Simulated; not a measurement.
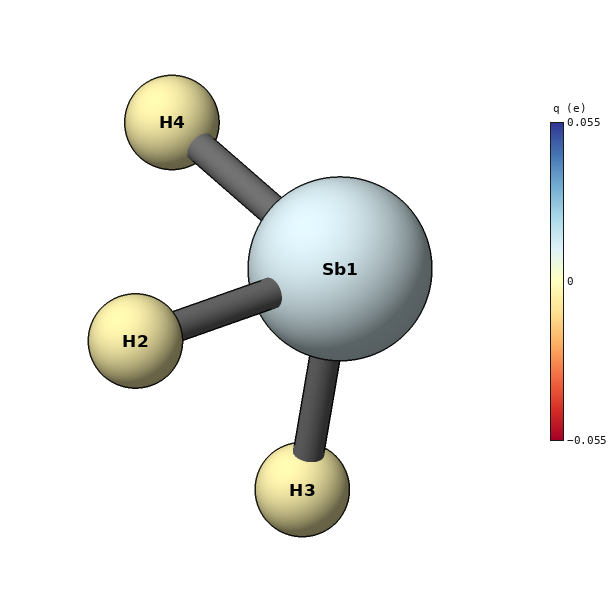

Atoms are coloured by their Mulliken charges. The computed structure is the end point of a PBE0-D4/def2-TZVP optimisation. No frequency run is at hand to confirm it as a minimum. Properties computed with RKS PBE0-D4/def2-TZVP, core potentials on Sb.

Give the Mulliken charges atom by atom.

```csv
atom,value (e)
Sb1,0.01
H2,0.00
H3,0.00
H4,0.00
```

Mulliken values depend strongly on the basis set and can even reverse the polarity of a bond.

The PBE0-D4/def2-TZVP relaxation behind this (4 atoms in its input) took 1.8 s on 4 threads of Arm Neoverse V1. The host was shared, and the program was a development build.
